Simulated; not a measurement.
# 1T-MgI₂ 4 layers: how its atoms lie

1T-MgI₂ 4 layers; a = 4.126 Å in the plane. This is the relaxed structure, by PBE with D3(BJ) dispersion.

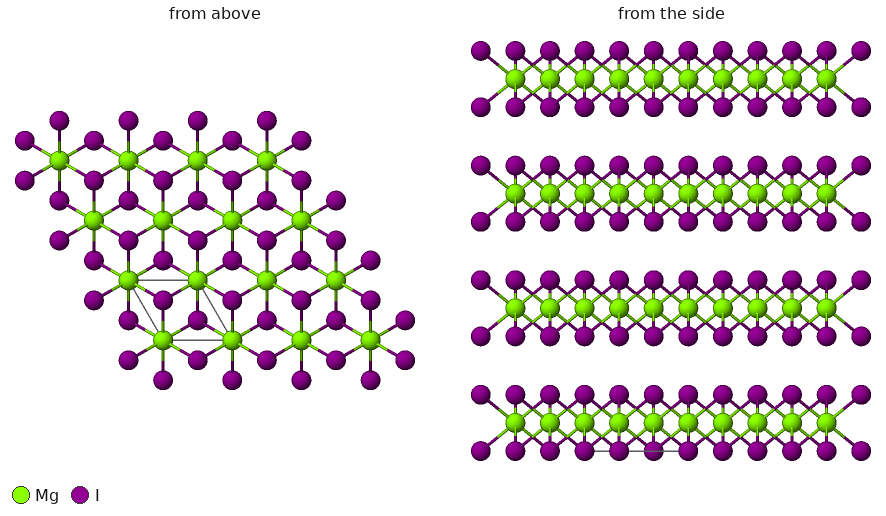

Four layers lie on one another. The gap between them, from the highest nuclei of one to the lowest of the next, measures 3.48 Å, and no bonds cross it. The closest atoms on its two sides are 4.22 Å apart. Each Mg has six I neighbours, 2.91–2.92 Å away, at the corners of a regular octahedron. Seen from above, the upper and lower neighbours of Mg show at different places, turned by about 60°, which tells the octahedron from a prism.

Measured cost: 4.9 min on 4 threads of AMD EPYC 9R14 (Zen 4), shared host (cell relaxation, PBE-D3(BJ), MgI2, 12 atoms, k-mesh 12×12×1, cutoff 420 eV).
